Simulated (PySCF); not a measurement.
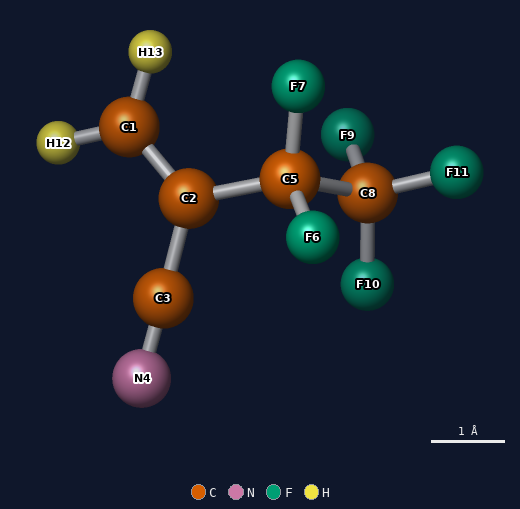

Figure 1. The input geometry (ball-and-stick view, seen on its broad side; atoms are numbered from 1 in the order of the input). Bond lengths as drawn: C–C 1.33 to 1.56 Å, C–F 1.33 to 1.35 Å, C–H 1.08 Å and C–N 1.14 Å.

# C5H2F5N: NMR shielding calculation

The run: NMR shielding calculation of C5H2F5N. Method and program: GIAO PBE0/pcSseg-1 NMR shielding, non-relativistic, IEF-PCM acetonitrile (PySCF 2.14.0).

The geometry comes from this level: GFN2-xTB. It belongs to a series of runs on one base structure; here: solvent acetonitrile; PBE0/pcSseg-1; grid level 3. Figures and captions count atoms from 1; the log counts them from 0 in places.

Input file
```
{"job": {"kind": "nmr", "xc": "PBE0", "basis": "pcSseg-1", "solvent": "acetonitrile", "pop": false, "grid": 3}, "charge": 0, "multiplicity": 1}
C      1.631514    -0.709043     0.694271
C      0.706610     0.222133     0.478468
C      1.026988     1.588766     0.267071
N      1.297108     2.688243     0.106695
C     -0.769100    -0.112243     0.417640
F     -1.528852     0.812195     1.043928
F     -1.033250    -1.295350     1.017971
C     -1.246196    -0.221314    -1.060470
F     -0.522798    -1.146228    -1.700822
F     -1.081655     0.932258    -1.704711
F     -2.523030    -0.568043    -1.152166
H      2.676554    -0.452455     0.714944
H      1.361720    -1.738432     0.859453
```

The first line tells a small driver script what to run in PySCF; the rest is the geometry in Å.

Machine: 1 CPU thread, shared host.

Command:
```bash
OMP_NUM_THREADS=1 python <driver script> task.json out
```

Output
```
coarse grid: 13168 points
cycle   1  E = -744.5136889763  dE =  1.973e+00  |g| = 1.176e+00  |ddm| = 3.492e+00
cycle   2  E = -744.0705406320  dE =  4.431e-01  |g| = 2.032e+00  |ddm| = 1.925e+00
cycle   3  E = -744.7476389303  dE = -6.771e-01  |g| = 2.029e-01  |ddm| = 1.331e+00
cycle   4  E = -744.7529910494  dE = -5.352e-03  |g| = 1.304e-01  |ddm| = 2.159e-01
cycle   5  E = -744.7564559049  dE = -3.465e-03  |g| = 2.172e-02  |ddm| = 9.603e-02
cycle   6  E = -744.7565408885  dE = -8.498e-05  |g| = 6.242e-03  |ddm| = 2.010e-02
cycle   7  E = -744.7565483410  dE = -7.452e-06  |g| = 1.770e-03  |ddm| = 4.942e-03
final grid: 175424 points
cycle   8  E = -744.8531274154  dE = -5.698e-05  |g| = 7.290e-03  |ddm| = 2.929e-02
cycle   9  E = -744.8531185480  dE =  8.867e-06  |g| = 1.071e-02  |ddm| = 1.259e-02
cycle  10  E = -744.8531377172  dE = -1.917e-05  |g| = 8.080e-04  |ddm| = 6.605e-03
cycle  11  E = -744.8531378454  dE = -1.282e-07  |g| = 2.808e-04  |ddm| = 7.566e-04
cycle  12  E = -744.8531378614  dE = -1.602e-08  |g| = 1.334e-04  |ddm| = 2.997e-04
cycle  13  E = -744.8531378654  dE = -3.989e-09  |g| = 2.340e-05  |ddm| = 1.146e-04
cycle  14  E = -744.8531378654  dE = -6.889e-11  |g| = 1.412e-05  |ddm| = 2.225e-05
```

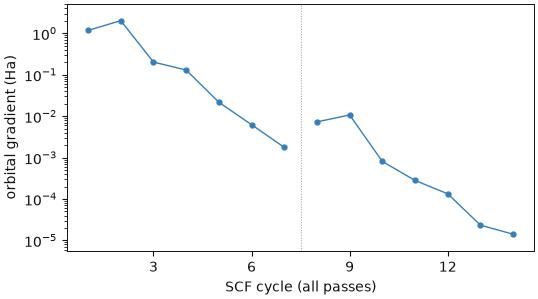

Figure 2. Convergence of the self-consistent field: orbital gradient against the SCF cycle. The dotted line marks the change from a coarse to the final integration grid. The first 7 cycles use a coarse grid, the final grid takes over at cycle 8, and the field converges after 14 cycles in all.

```
converged SCF energy = -744.8531378654

GIAO shielding tensors (ppm)
atom      isotropic    diamagn.    paramagn.     s11        s22        s33       span
  0 C       26.085     247.237    -221.152   -106.515      9.651    175.118    281.633
  1 C       69.678     264.754    -195.076    -33.494    101.709    140.820    174.314
  2 C       65.126     257.909    -192.783    -50.778    -45.054    291.210    341.988
  3 N      -39.501     341.767    -381.268   -197.677   -162.422    241.595    439.272
  4 C       67.386     237.549    -170.162     51.761     69.648     80.751     28.990
  5 F      307.664     471.257    -163.593    213.875    350.301    358.815    144.940
  6 F      310.223     472.624    -162.401    224.309    351.199    355.162    130.854
  7 C       58.511     243.728    -185.217     49.985     60.505     65.043     15.058
  8 F      262.754     474.341    -211.587    187.159    258.413    342.690    155.530
  9 F      264.276     473.581    -209.305    192.961    259.602    340.264    147.303
 10 F      276.590     468.903    -192.314    200.859    276.362    352.548    151.690
 11 H       23.963      27.005      -3.042     19.695     23.662     28.531      8.836
 12 H       23.936      28.666      -4.730     18.655     23.432     29.722     11.067
```

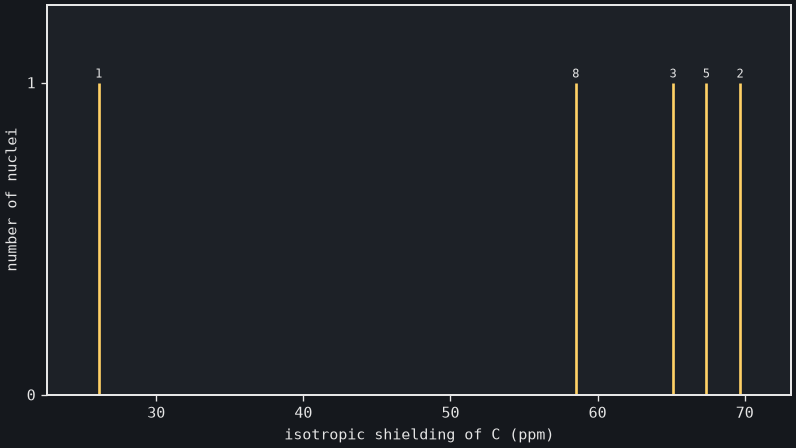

Figure 3. Isotropic shieldings of the carbon nuclei in this fixed geometry, labelled by atom number; shielding grows to the right, so chemical shift grows to the left. The least shielded is C1 (26.1 ppm), the most shielded C2 (69.7 ppm).

Summary

```csv
quantity,value
outcome,converged
total energy,−744.853138 hartree
HOMO,−8.92 eV
LUMO,−2.09 eV
dipole moment,5.10 D
"isotropic shielding, C",26.1 to 69.7 ppm
"isotropic shielding, N",−39.5 ppm
"isotropic shielding, F",262.8 to 310.2 ppm
"isotropic shielding, H",23.9 ppm
wall time,52 s
peak memory,0.94 GiB
```

Settings chosen away from the usual ones: solvent acetonitrile; PBE0/pcSseg-1; grid level 3.

Hardware used: one thread of Arm Neoverse N1. The machine was shared with other jobs.
